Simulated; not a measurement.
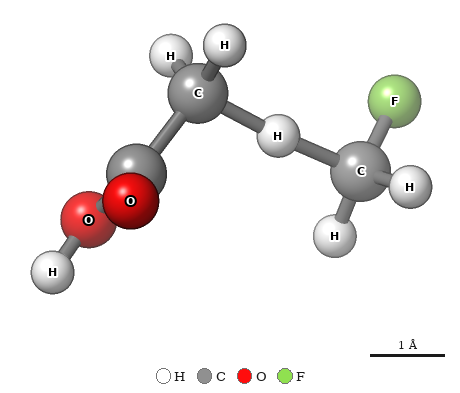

C3H6FO2 (multiplicity 2), before the saddle-point search. Style: ball-and-stick. Shown at a tilt.

The reaction that was planned forms H1–C6 and breaks H1–C2 (atoms numbered from 1 in input order).

Method: UKS PBE0-D4/def2-TZVP.

Input file:
```yaml
crystal:
  periodic: [false, false, false]
  atoms:
    - {symbol: H, position_ang: [0.569858, -0.431652, 0.104492]}
    - {symbol: C, position_ang: [0.542171, 0.813159, -0.372916]}
    - {symbol: C, position_ang: [-0.785368, 1.335374, -0.012948]}
    - {symbol: O, position_ang: [-1.033026, 2.031311, 0.942039]}
    - {symbol: O, position_ang: [-1.747718, 0.896400, -0.848228]}
    - {symbol: C, position_ang: [0.679674, -1.733280, 0.475762]}
    - {symbol: F, position_ang: [1.660063, -2.268065, -0.264435]}
    - {symbol: H, position_ang: [0.707228, 0.632133, -1.440380]}
    - {symbol: H, position_ang: [1.363254, 1.315464, 0.146196]}
    - {symbol: H, position_ang: [-2.578960, 1.266682, -0.514535]}
    - {symbol: H, position_ang: [0.929843, -1.699438, 1.546275]}
    - {symbol: H, position_ang: [-0.306919, -2.158086, 0.238678]}
basis:
  gaussian: {orbitals: def2-TZVP}
magnetization: {spin_polarized: true, initial_magnetization: 1}
hamiltonian: {xc: pbe0, dispersion: d4}
saddle:
  f_tol: 0.01
  max_steps: 150
  mode_guess:
    - [0.0545, -0.7573, 0.2426]
    - [-0.0298, 0.3950, -0.1521]
    - [-0.0115, 0.0305, -0.0166]
    - [-0.0103, -0.0037, 0.0308]
    - [-0.0092, -0.0051, -0.0014]
    - [-0.0258, 0.3846, -0.1154]
    - [-0.0116, 0.0195, 0.0011]
    - [0.0096, -0.0661, -0.0326]
    - [0.0427, -0.0091, 0.0509]
    - [-0.0070, -0.0084, 0.0008]
    - [-0.0447, -0.0049, -0.0538]
    - [0.0430, 0.0249, 0.0458]
```

What does the optimiser find from here?

F7 moves most after the best rigid fit: 0.18 Å. Largest moves by element: F 0.18 Å, O 0.15 Å, H 0.13 Å, C 0.06 Å. Some distances before and after: C2–H8 1.095 → 1.086 Å, C2–H9 1.094 → 1.085 Å, H1–C2 1.334 → 1.325 Å, C6–F7 1.340 → 1.348 Å. The search converged after 27 steps with a largest force component of 0.0016 eV/Å and a curvature of −15.39 eV/Å² along the mode that it followed.

The structure at the end:

```xyz
12

H     0.5549   -0.4415    0.0561
C     0.5233    0.7935   -0.4230
C    -0.7788    1.3139    0.0021
O    -0.9957    1.9118    1.0269
O    -1.7648    0.9963   -0.8657
C     0.6804   -1.7278    0.4919
F     1.7689   -2.2374   -0.1184
H     0.6454    0.6320   -1.4897
H     1.3620    1.2695    0.0731
H    -2.5811    1.3498   -0.4861
H     0.8212   -1.6415    1.5688
H    -0.2355   -2.2185    0.1640
```

After the run, drawn alike:

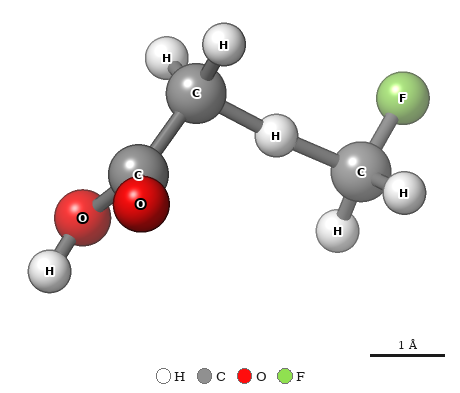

Run time: the run behind this (12 atoms in its input) needed 9.8 min of wall time on one NVIDIA H100 GPU, with 2 threads (processor not recorded). The GPU was shared with other jobs. The program was a development build.
